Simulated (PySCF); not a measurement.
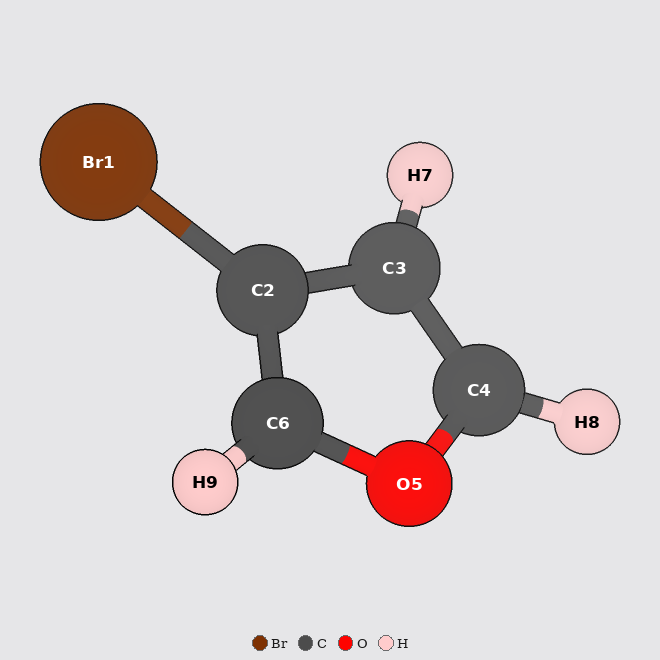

The geometry was computed by an optimisation with GFN2-xTB. No frequency run is at hand to confirm it as a minimum. Level of theory: delta-SCF UKS SCAN, pcX-2 on the ionised atom, pcseg-1 elsewhere, spin-free X2C (PySCF 2.14.0).

Give the core-electron binding energies (to vacuum) of C2 1s, C3 1s, C4 1s, O5 1s, C6 1s.

```csv
atom,level,binding energy (eV)
C2,1s,291.6
C3,1s,290.8
C4,1s,291.9
O5,1s,540.4
C6,1s,291.8
```

The geometry is semi-empirical. Around Br such bond lengths and angles can be off by a tenth of an ångström or more and by several degrees, and values that hang on the shape move with them.

The PySCF run behind this (9 atoms in its input) needed 50 s on one thread (processor not recorded).
